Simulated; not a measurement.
## Na on Al(111): change of the work function

Wanted: Δφ(θ) for Na/Al(111), starting from the hcp site.

Calculated with an electronic-structure code; plane-wave DFT, PBE, built-in PAW, in the first sound run; inputs show where later runs differ.

## Step 1: The structure

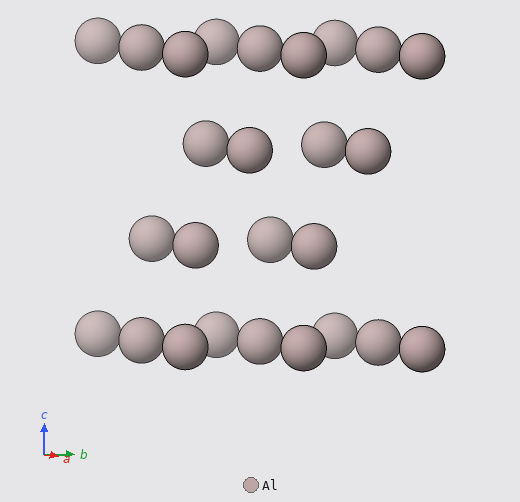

The starting structure, seen from the side, with the c axis up (aluminium light grey). 2×2×1 cells are drawn. Some periodic images of atoms are drawn too.

The cell holds 4 atoms: 4 Al. Its edges and angles: a = 2.864 Å, b = 2.864 Å, c = 25.015 Å, α = 90.0°, β = 90.0°, γ = 60.0°. Vacuum lies along c.

Coordinates:

```cif
data_structure
_symmetry_space_group_name_H-M 'P 1'
_symmetry_Int_Tables_number 1
_cell_length_a 2.8638
_cell_length_b 2.8638
_cell_length_c 25.0148
_cell_angle_alpha 90.000
_cell_angle_beta 90.000
_cell_angle_gamma 60.000
_cell_volume 177.67
loop_
_atom_site_label
_atom_site_type_symbol
_atom_site_fract_x
_atom_site_fract_y
_atom_site_fract_z
_atom_site_occupancy
Al1 Al 0.00000 0.00000 0.35979 1
Al2 Al 0.33333 0.33333 0.45326 1
Al3 Al 0.66667 0.66667 0.54674 1
Al4 Al 0.00000 0.00000 0.64021 1
```

## Step 2: The clean slab

The bare slab comes first, as the zero from which every change is counted. The two lowest layers are held at bulk places and the upper ones relax. The dipole correction removes the false field that a one-sided slab makes across the periodic vacuum, so each face gets a flat vacuum level of its own.

Contents of input.yaml:

```yaml
crystal:
  lattice:
    - [2.8637824638, 0.0, 0.0]
    - [1.4318912319, 2.4801083646, 0.0]
    - [0.0, 0.0, 25.0148057707]
  atoms:
    - { symbol: Al, position: [0.0, 0.0, 0.3597869231] }
    - { symbol: Al, position: [0.3333333333, 0.3333333333, 0.4532623077] }
    - { symbol: Al, position: [0.6666666667, 0.6666666667, 0.5467376923] }
    - { symbol: Al, position: [0.0, 0.0, 0.6402130769] }
kpoints:
  mp_grid: { grid: [12, 12, 1] }
hamiltonian:
  xc: pbe
scf:
  occupations: { method: fermi_dirac, width: 0.1 }
  convergence: { dr2_threshold: 1.0e-08 }
efield:
  axis: 3
  dipole_correction: true
  ramp_position: 0.97
  ramp_width: 0.06
relax:
  f_tol: 0.02
  max_steps: 60
  constraints: [{ sites: [0, 1] }]
output:
  write_potential: true
  write_density: true
  volumetric_format: npy
```

On the command line:

```bash
$ dft run input.yaml --threads 2 --pin off --max-ram 3072MiB --backend cpu --events-out ev --progress --plain --runs-dir out
```

Numbers of over 12 decimals in the logs are rounded to 6 here.

The log of the run:

```text
Engine: dft, aarch64-unknown-linux-gnu
Pseudopotentials: kind: paw
Pseudopotential: Al, paw, valence charge 3, recommended cutoff 420 eV (normal), Al.paw
Functional definition: PBE
  parameter kappa = 0.804
  parameter beta = 0.066725
  exchange = pbe_x(kappa = kappa, mu = beta*pi^2/3)
  correlation = pbe_c(beta = beta)
Crystal: 4 atoms, lattice volume = 177.667 Å³
Basis set: ecut = 420 eV, 3467 PW (Γ), exchange–correlation on 40×40×360 points (8 copies of the dense FFT grid, shifted against one another)
Bands: 10, of which v1, the nominal top of the filled ones, is band 6 counted from 1 (5 counted from 0)
Symmetry: 6 space group operations
k-points: 19 of 144 (time reversal used)
Non-local potential: Al, projectors of the file, l = 0: 2, l = 1: 2, l = 2: 1
PAW form: soft (Blöchl's): semilocal exchange-correlation on the pseudo side does not see the compensation charge
PAW one-centre angular grid: Al, 110 points (default); XC on 64 Gauss nodes
Initial density: superposition of atomic densities (neutral atoms: chi_scale 0, normalization atom), corrected by the library's trained network
Initial wavefunctions: pseudopotential atomic-orbital guess
Functional: x = pbe(κ = 0.804, μ = 0.219515), c = pbe(β = 0.066725)
SCF iter   1: F=—  HF=-2149.281065 eV  |F-HF|=—  |Δ(HF+E_count)|=         —  Δρ=1.37e-3  dr2=4.13e-2  ethr=1.77e-3  p=-0.000 e·Å  D=-1.79e-14 V/Å  ΔV_dip=0.00 eV  dr2_dipole=1.23e-6  V_vac-E_F(+/−)=3.96/3.96 eV  ⟨swp⟩=8.2  Hψ=1709  notcnv=0
efield: sawtooth ramp at fractional position 0.9700 (set: `efield.ramp_position`, or a place that a band, a saddle search or an elastic batch's reference lends), width 0.0600; the density the first Hamiltonian is built on has a dipole p = -0.000 e·Å; the dipole correction subtracts the counter field D = -1.79e-14 V/Å, which shifts the + side's vacuum level by +0.00 eV against the − side's; the planar-averaged density in the ramp window peaks in size at 6.8e-6 e/Å³
preconditioner: auto → LDOS  [metal: Δε(μ)=0.035 eV  Ē_g=6.481 eV  σ=0.100 eV  W_gap=0.09  n_scr=12 (ndim 8)  ℏωp=9.7 eV  f_vac=0.517  D(μ)=1.93/eV (n_scr^D=10)  β→1.0]
SCF iter   2: F=—  HF=-2149.278663 eV  |F-HF|=—  |Δ(HF+E_count)|=   2.40e-3  Δρ=4.15e-4  dr2=5.50e-4  ethr=3.44e-4  p=-0.000 e·Å  D=-2.16e-5 V/Å  ΔV_dip=0.00 eV  dr2_dipole=9.75e-7  V_vac-E_F(+/−)=4.05/4.05 eV  ⟨swp⟩=1.4  Hψ=364  notcnv=0
SCF iter   3: F=—  HF=-2149.278781 eV  |F-HF|=—  |Δ(HF+E_count)|=   1.18e-4  Δρ=1.46e-4  dr2=1.74e-4  ethr=4.59e-6  p=-0.000 e·Å  D=-1.14e-5 V/Å  ΔV_dip=0.00 eV  dr2_dipole=2.68e-9  V_vac-E_F(+/−)=4.05/4.05 eV  ⟨swp⟩=2.3  Hψ=349  notcnv=0
SCF iter   4: F=—  HF=-2149.278775 eV  |F-HF|=—  |Δ(HF+E_count)|=   6.25e-6  Δρ=2.72e-5  dr2=6.01e-6  ethr=1.45e-6  p=-0.000 e·Å  D=-4.98e-6 V/Å  ΔV_dip=0.00 eV  dr2_dipole=2.20e-9  V_vac-E_F(+/−)=4.05/4.05 eV  ⟨swp⟩=2.6  Hψ=311  notcnv=0
SCF iter   5: F=—  HF=-2149.278723 eV  |F-HF|=—  |Δ(HF+E_count)|=   5.25e-5  Δρ=8.22e-6  dr2=2.22e-7  ethr=5.01e-8  p=-0.000 e·Å  D=-2.02e-6 V/Å  ΔV_dip=0.00 eV  dr2_dipole=6.48e-11  V_vac-E_F(+/−)=4.05/4.05 eV  ⟨swp⟩=2.3  Hψ=315  notcnv=0
SCF iter   6: F=—  HF=-2149.278723 eV  |F-HF|=—  |Δ(HF+E_count)|=   3.20e-7  Δρ=1.90e-6  dr2=2.67e-8  ethr=1.85e-9  p=-0.000 e·Å  D=-6.66e-7 V/Å  ΔV_dip=0.00 eV  dr2_dipole=4.13e-15  V_vac-E_F(+/−)=4.05/4.05 eV  ⟨swp⟩=2.4  Hψ=314  notcnv=0
SCF iter   7: F=-2149.278723 eV  HF=-2149.278723 eV  |F-HF|=4.15e-9  |Δ(HF+E_count)|=   1.70e-8  Δρ=3.92e-7  dr2=9.37e-10  ethr=8.33e-11  p=-0.000 e·Å  D=-7.30e-8 V/Å  ΔV_dip=0.00 eV  dr2_dipole=1.46e-13  V_vac-E_F(+/−)=4.05/4.05 eV  ⟨swp⟩=9.1  Hψ=1233  notcnv=0
SCF 1 converged in 7 iterations: F = -2149.278723 eV  dr2 = 9.37e-10
  greatest PAW one-centre occupation: 0.462 electrons in one spin orbital (limit 2), on the Al atom at site 0 (counted from 0), in its partial waves of l = 0
relax step   1: F+E_penalty+E_count = -2149.27872285 eV  Δ(F+E_penalty+E_count) = +0.000e0 eV  max|allowed force component| = 1.320e-1 eV/Å  Δτ_max = 0.0000 Å  (7 SCF iters, accepted)
Initial density: handed on by an earlier stage of this run
Initial wavefunctions: those handed on with the density
iter 1 solved again at ethr=3.27e-4 eV; its pass at ethr=3.10e-3 eV (dr2=3.92e-2 eV) is discarded
SCF iter   1: F=—  HF=-2149.285072 eV  |F-HF|=—  |Δ(HF+E_count)|=         —  Δρ=1.34e-3  dr2=3.83e-2  ethr=3.27e-4  p=-0.000 e·Å  D=-7.52e-8 V/Å  ΔV_dip=0.00 eV  dr2_dipole=4.72e-3  V_vac-E_F(+/−)=4.05/4.05 eV  ⟨swp⟩=1.2  Hψ=1170  notcnv=0
efield: sawtooth ramp at fractional position 0.9700 (set: `efield.ramp_position`, or a place that a band, a saddle search or an elastic batch's reference lends), width 0.0600; the density the first Hamiltonian is built on has a dipole p = -0.000 e·Å; the dipole correction subtracts the counter field D = -7.52e-8 V/Å, which shifts the + side's vacuum level by +0.00 eV against the − side's; the planar-averaged density in the ramp window peaks in size at 1.7e-7 e/Å³
preconditioner: auto → LDOS  [metal: Δε(μ)=0.063 eV  Ē_g=6.503 eV  σ=0.100 eV  W_gap=0.15  n_scr=12 (ndim 8)  ℏωp=9.7 eV  f_vac=0.521  D(μ)=1.95/eV (n_scr^D=10)  β→1.0]
SCF iter   2: F=—  HF=-2149.281980 eV  |F-HF|=—  |Δ(HF+E_count)|=   3.09e-3  Δρ=4.25e-4  dr2=1.25e-3  ethr=3.19e-4  p=0.000 e·Å  D=1.82e-7 V/Å  ΔV_dip=-0.00 eV  dr2_dipole=2.59e-4  V_vac-E_F(+/−)=4.03/4.03 eV  ⟨swp⟩=2.1  Hψ=258  notcnv=0
SCF iter   3: F=—  HF=-2149.281849 eV  |F-HF|=—  |Δ(HF+E_count)|=   1.31e-4  Δρ=1.92e-4  dr2=2.96e-4  ethr=1.04e-5  p=0.000 e·Å  D=6.48e-5 V/Å  ΔV_dip=-0.00 eV  dr2_dipole=1.61e-6  V_vac-E_F(+/−)=4.02/4.02 eV  ⟨swp⟩=2.4  Hψ=337  notcnv=0
SCF iter   4: F=—  HF=-2149.281822 eV  |F-HF|=—  |Δ(HF+E_count)|=   2.67e-5  Δρ=2.12e-5  dr2=3.32e-6  ethr=2.46e-6  p=0.000 e·Å  D=8.41e-5 V/Å  ΔV_dip=-0.00 eV  dr2_dipole=8.88e-8  V_vac-E_F(+/−)=4.02/4.02 eV  ⟨swp⟩=2.3  Hψ=272  notcnv=0
SCF iter   5: F=—  HF=-2149.281817 eV  |F-HF|=—  |Δ(HF+E_count)|=   5.30e-6  Δρ=7.09e-6  dr2=1.97e-7  ethr=2.77e-8  p=0.000 e·Å  D=7.28e-5 V/Å  ΔV_dip=-0.00 eV  dr2_dipole=1.99e-8  V_vac-E_F(+/−)=4.02/4.02 eV  ⟨swp⟩=2.4  Hψ=343  notcnv=0
SCF iter   6: F=—  HF=-2149.281817 eV  |F-HF|=—  |Δ(HF+E_count)|=   1.41e-7  Δρ=1.36e-6  dr2=1.11e-8  ethr=1.64e-9  p=0.000 e·Å  D=6.54e-5 V/Å  ΔV_dip=-0.00 eV  dr2_dipole=2.37e-11  V_vac-E_F(+/−)=4.02/4.02 eV  ⟨swp⟩=2.5  Hψ=297  notcnv=0
SCF iter   7: F=-2149.281817 eV  HF=-2149.281817 eV  |F-HF|=2.26e-9  |Δ(HF+E_count)|=   5.33e-9  Δρ=3.42e-7  dr2=9.00e-10  ethr=8.33e-11  p=0.000 e·Å  D=6.31e-5 V/Å  ΔV_dip=-0.00 eV  dr2_dipole=5.33e-14  V_vac-E_F(+/−)=4.02/4.02 eV  ⟨swp⟩=9.1  Hψ=1236  notcnv=0
SCF 2 converged in 7 iterations: F = -2149.281817 eV  dr2 = 9.00e-10
  greatest PAW one-centre occupation: 0.463 electrons in one spin orbital (limit 2), on the Al atom at site 3 (counted from 0), in its partial waves of l = 0
relax step   2: F+E_penalty+E_count = -2149.28181683 eV  Δ(F+E_penalty+E_count) = -3.094e-3 eV  max|allowed force component| = 5.697e-2 eV/Å  Δτ_max = 0.0619 Å  (7 SCF iters, accepted)
SCF iter   1: F=—  HF=-2149.282212 eV  |F-HF|=—  |Δ(HF+E_count)|=         —  Δρ=2.15e-4  dr2=1.06e-3  ethr=4.10e-5  p=0.000 e·Å  D=6.31e-5 V/Å  ΔV_dip=-0.00 eV  dr2_dipole=1.83e-4  V_vac-E_F(+/−)=4.02/4.02 eV  ⟨swp⟩=2.3  Hψ=665  notcnv=0
efield: sawtooth ramp at fractional position 0.9700 (set: `efield.ramp_position`, or a place that a band, a saddle search or an elastic batch's reference lends), width 0.0600; the density the first Hamiltonian is built on has a dipole p = 0.000 e·Å; the dipole correction subtracts the counter field D = 6.31e-5 V/Å, which shifts the + side's vacuum level by -0.00 eV against the − side's; the planar-averaged density in the ramp window peaks in size at 5.2e-8 e/Å³
preconditioner: auto → LDOS  [metal: Δε(μ)=0.068 eV  Ē_g=6.492 eV  σ=0.100 eV  W_gap=0.16  n_scr=12 (ndim 8)  ℏωp=9.7 eV  f_vac=0.520  D(μ)=1.91/eV (n_scr^D=10)  β→1.0]
SCF iter   2: F=—  HF=-2149.282106 eV  |F-HF|=—  |Δ(HF+E_count)|=   1.05e-4  Δρ=1.28e-4  dr2=8.40e-5  ethr=8.82e-6  p=0.000 e·Å  D=7.97e-5 V/Å  ΔV_dip=-0.00 eV  dr2_dipole=8.18e-7  V_vac-E_F(+/−)=4.02/4.02 eV  ⟨swp⟩=1.6  Hψ=363  notcnv=0
SCF iter   3: F=—  HF=-2149.282096 eV  |F-HF|=—  |Δ(HF+E_count)|=   1.06e-5  Δρ=2.29e-5  dr2=9.96e-6  ethr=7.00e-7  p=-0.000 e·Å  D=-1.38e-5 V/Å  ΔV_dip=0.00 eV  dr2_dipole=1.95e-6  V_vac-E_F(+/−)=4.02/4.02 eV  ⟨swp⟩=2.7  Hψ=381  notcnv=0
SCF iter   4: F=—  HF=-2149.282096 eV  |F-HF|=—  |Δ(HF+E_count)|=   1.92e-7  Δρ=5.61e-6  dr2=6.74e-7  ethr=8.30e-8  p=-0.000 e·Å  D=-3.55e-5 V/Å  ΔV_dip=0.00 eV  dr2_dipole=1.17e-7  V_vac-E_F(+/−)=4.02/4.02 eV  ⟨swp⟩=1.4  Hψ=224  notcnv=0
SCF iter   5: F=-2149.282096 eV  HF=-2149.282096 eV  |F-HF|=7.79e-9  |Δ(HF+E_count)|=   4.76e-8  Δρ=9.72e-7  dr2=3.57e-9  ethr=8.33e-11  p=-0.000 e·Å  D=-4.17e-5 V/Å  ΔV_dip=0.00 eV  dr2_dipole=4.91e-10  V_vac-E_F(+/−)=4.02/4.02 eV  ⟨swp⟩=8.5  Hψ=1456  notcnv=0
SCF 3 converged in 5 iterations: F = -2149.282096 eV  dr2 = 3.57e-9
  greatest PAW one-centre occupation: 0.463 electrons in one spin orbital (limit 2), on the Al atom at site 0 (counted from 0), in its partial waves of l = 0
relax step   3: F+E_penalty+E_count = -2149.28209604 eV  Δ(F+E_penalty+E_count) = -2.792e-4 eV  max|allowed force component| = 2.389e-3 eV/Å  Δτ_max = 0.0093 Å  (5 SCF iters, accepted)
NSCF: frozen V_eff on 19 k-points
the band table was solved once a step of the walk had ended and its energy, with any forces and stress, was formed, with the checks that follow a solve (2035 applications of the Hamiltonian). They found nothing against the state; the energy, forces and stress were not computed again (output.eigenvalues in the input reference)
WARN: The input density's exchange-correlation potential varies sharply where the density is thin. Do not read a vacuum level from v_tot or v_xc, or from such a field of the output density. On a cell that repeats whose density bears no net charge and no dipole along the vacuum's axis use v_es (v_loc + v_h of the components); under efield.dipole_correction with no amplitude use v_es + v_field, which holds any external [...]
SCF converged after 5 iterations
Free energy (F): -2149.282096 eV
Harris-Foulkes:  -2149.282096 eV  (|F-HF|=7.79e-9)
Internal energy: -2149.219587 eV  (E = F + TS)
E sigma→0 (E₀):  -2149.250841 eV
Entropy (-TS):   -0.062509 eV (-15.627 meV/atom)
Fermi energy:    0.479266 eV
Dipole field:    D = -0.000073 V/Å  (p = -0.000072 e·Å, saw-weighted, corrected)
Work function:   Φ+ = 4.0205 eV   Φ− = 4.0187 eV
Levels:          The Fermi level and band energies are counted from a zero that moves with the ramp; work functions are not
--- Per-component energies (eV) ---
  E_band       = -44.413710
  E_kinetic    = 87.546440
  E_local      = -3014.590194  (includes V_loc(G=0)·N_el)
  E_nonlocal   = 41.703702
  E_hartree    = 1484.218628
  E_xc         = -156.809171
  E_vxc        = -112.957825  (∫ρ·V_xc dr)
  E_paw        = -1869.225999  (= ΣΔE_a)
  E_vpaw       = -14.554873  (= ΣTr[D̂ρ^β])
  E_aug_tail   = -0.000009  (compensation charges beyond the density's cutoff)
  E_efield     = 0.000000  (sawtooth field / dipole correction)
  E_vefield    = -0.000024  (∫n·V_field dr)
  E_ewald      = 1277.937017
  E_smearing   = -0.062509  (= −TS)
  E_closure    = -0.000000  (closes the sum)
  Σ components = -2149.282096   (vs F -2149.282096, Δ=0.00e0)
--- Forces (eV/Å), atoms counted from 1 ---
  atom   1  Al    -0.00000000     0.00000000     0.01001900
  atom   2  Al    -0.00000000     0.00000000    -0.01099822
  atom   3  Al     0.00000000    -0.00000000    -0.00139935
  atom   4  Al    -0.00000000    -0.00000000     0.00238930
  max |Σ_I F_I| component: 1.07e-5 eV/Å
--- Band table (eV; the first three rows and the last of 19) ---
  k-point 0: bands = ["-10.3221", "-9.2285", "-7.6200", "-5.3461", "-2.8883", "0.0394", "2.5925", "4.0136", "4.4355", "5.4494"]
  k-point 1: bands = ["-10.1555", "-9.0628", "-7.4556", "-5.1818", "-2.7320", "0.1950", "2.7478", "4.1769", "4.6017", "5.6108"]
  k-point 2: bands = ["-9.6568", "-8.5668", "-6.9634", "-4.6912", "-2.2635", "0.6555", "3.1920", "4.6420", "5.0801", "5.6506"]
  k-point 18: bands = ["-2.6054", "-2.5276", "-2.5272", "-1.6010", "-1.5972", "-1.4746", "-0.1635", "-0.1632", "0.8321", "2.3628"]
--- Relaxed structure (3 steps of the walk, 3 accepted, 0 SCFs on fresh bases) ---
  F+E_penalty+E_count = -2149.28209604 eV   max|allowed force component| = 2.389e-3 eV/Å
  atoms:
    - { symbol: Al, position: [0.0, 0.0, 0.3597869231] }
    - { symbol: Al, position: [0.333333, 0.333333, 0.453262] }
    - { symbol: Al, position: [0.666667, 0.666667, 0.544636] }
    - { symbol: Al, position: [0, 0, 0.637923] }
```

Elapsed: 9.7 s, on 2 threads of Arm Neoverse N1, shared host; peak memory 0.35 GiB; 18 s of CPU time.

Step by step:

```csv
step,energy less that of the first step (eV),largest force component (eV/Å)
1,0.0000,0.1320
2,-0.0031,0.0570
3,-0.0034,0.0024
```

The run keeps the 6 symmetry operations that it works with, so distortions that break them were not tested.

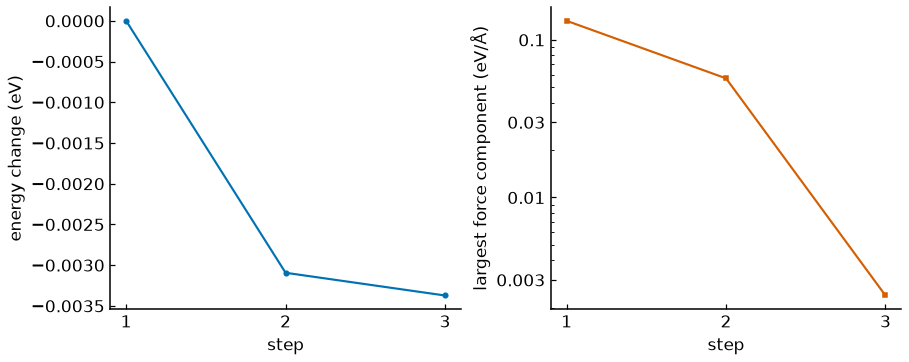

Energy and largest force along the relaxation.

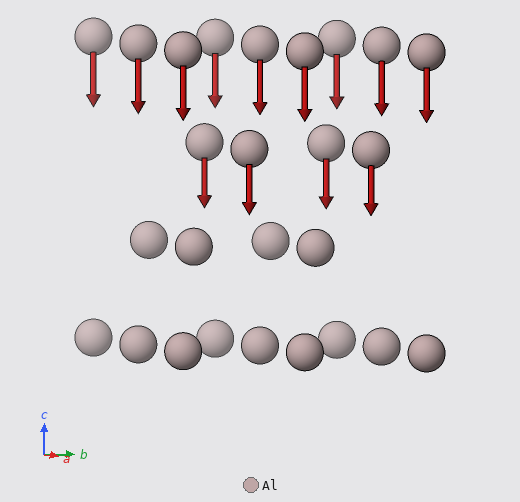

Displacements in the relaxation, exaggerated; the longest in the cell stands for 0.06 Å. 2×2×1 cells are drawn. Some periodic images of atoms are drawn too.

The atoms that moved most (Å):

```csv
atom,dx,dy,dz,length
Al4,0.000,0.000,-0.057,0.057
Al3,0.000,0.000,-0.053,0.053
```

The relaxed structure:

```cif
data_structure
_symmetry_space_group_name_H-M 'P 1'
_symmetry_Int_Tables_number 1
_cell_length_a 2.8638
_cell_length_b 2.8638
_cell_length_c 25.0148
_cell_angle_alpha 90.000
_cell_angle_beta 90.000
_cell_angle_gamma 60.000
_cell_volume 177.67
loop_
_atom_site_label
_atom_site_type_symbol
_atom_site_fract_x
_atom_site_fract_y
_atom_site_fract_z
_atom_site_occupancy
Al1 Al 0.00000 0.00000 0.35979 1
Al2 Al 0.33333 0.33333 0.45326 1
Al3 Al 0.66667 0.66667 0.54464 1
Al4 Al 0.00000 0.00000 0.63792 1
```

Numbers from this step:

| Item | Value |
| --- | --- |
| energy at zero smearing | -2149.2508 eV |
| work function, upper face | 4.021 eV |
| dipole along the normal | -7.20e-5 e·Å |

Running mean over 2.338 Å of the planar mean; the ramp of the sawtooth is left out. Electron's electrostatic potential energy less the Fermi level against z:

```csv
z (Å),electron's electrostatic potential energy less the Fermi level (eV)
4,4.02
5,4.01
6,3.92
7,2.91
8,-1.37
9,-4.40
10,-4.58
11,-4.61
12,-4.78
13,-4.77
14,-4.62
15,-4.59
16,-4.37
17,-1.17
18,3.02
19,3.93
20,4.01
21,4.02
```

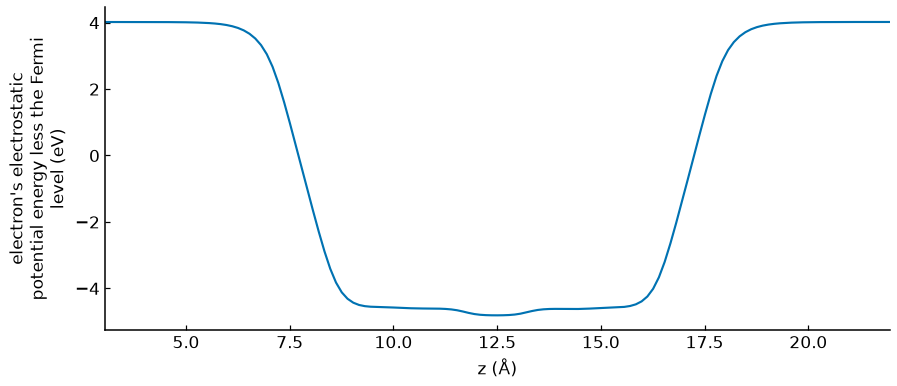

Electron's electrostatic potential energy less the Fermi level, plotted against z.

The relaxation took 3 steps and lowered the energy by 0.0034 eV; the largest force on the free atoms ends at 0.0024 eV/Å.

The work function of the upper face is 4.02 eV.

(Continued in part 2 of 5.)

[Logs are printed without paths, hosts, clocks, repeated set-up lines and the standing remarks that a program may print on its own settings, such as how far it seeks lower states.]

[Hosts, paths, dates, database ids (printed as entryN), source tags and the programs' standing remarks are cut or masked in the printed files.]

[Maps of the electrostatic potential energy from the program leave out the sawtooth potential of an applied field or a dipole correction, so their vacuum need not be flat; planar profiles and work functions include it.]
